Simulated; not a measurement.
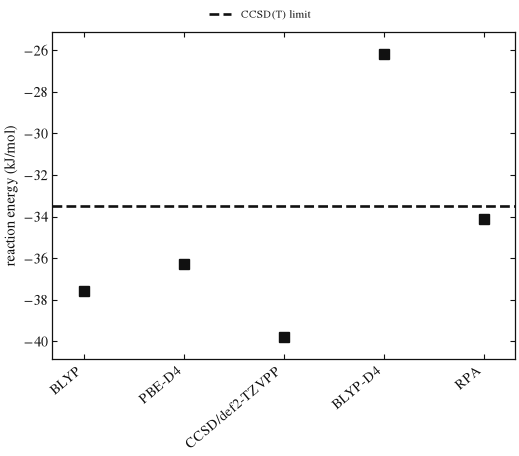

Electronic reaction energy of SiPH₅O ([SiH3]OP) + H₂ ([H][H]) → PH₃ (P) + SiH₄O (O[SiH3]) (SMILES in brackets) at several levels (functionals in def2-TZVPP unless a basis is named), isolated molecules at PBE0-D4 triple-zeta geometries, minima by their frequencies, no zero-point or thermal terms. The line is frozen-core CCSD(T) at the basis limit (MP2 extrapolated from triple and quadruple zeta, plus CCSD(T) less MP2 in a smaller set). RPA holds a correlation term that converges slowly with the basis, so part of the distance to the limit is basis error. No dispersion term is added to BLYP. The distance of CCSD/def2-TZVPP to the limit includes basis error.

> What range do the values span, the line included?

From −39.8 kJ/mol (CCSD/def2-TZVPP) to −26.2 kJ/mol (BLYP-D4).

> Give the values.

| level | kJ/mol | less CCSD(T) limit |
| --- | --- | --- |
| BLYP | −37.6 | −4.1 |
| PBE-D4 | −36.3 | −2.8 |
| CCSD/def2-TZVPP | −39.8 | −6.3 |
| BLYP-D4 | −26.2 | 7.3 |
| RPA | −34.1 | −0.7 |
| CCSD(T) limit | −33.5 | 0.0 |
